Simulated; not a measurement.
# Band structure of SnSeS

A single layer of SnSeS with a hexagonal cell, 3.1 Å from its lowest to its highest nuclei, with a = 3.748 Å in the plane. These bands were calculated with the PBE functional (a plane-wave cutoff of 420 eV and 6 × 6 × 1 k-points). Dots are the computed points. Zero is the top of the valence band.

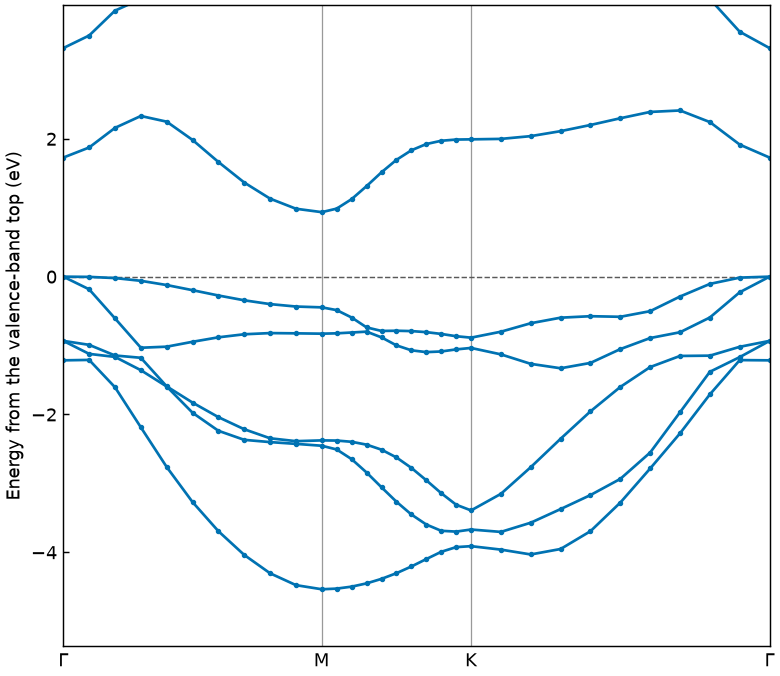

Along this path the valence-band top lies at Γ and the conduction-band bottom at M. The gap between them is 0.94 eV and indirect; the smallest vertical gap is 1.38 eV, at M. The uppermost set of filled bands, five in number, spans 4.5 eV on these lines. Gaps from PBE tend to fall short of measured ones, often by a third or more. Spin–orbit coupling is left out.

| point | highest filled (eV) | lowest empty (eV) | difference (eV) |
| --- | --- | --- | --- |
| Γ | 0.00 | 1.73 | 1.73 |
| M | −0.45 | 0.94 | 1.38 |
| K | −0.89 | 1.99 | 2.88 |

Cost of the run (SCF and bands, PBE, SnSeS, 3 atoms, k-mesh 6×6×1, cutoff 420 eV): 5.2 s of wall time on 4 threads of Arm Neoverse V1, shared host.
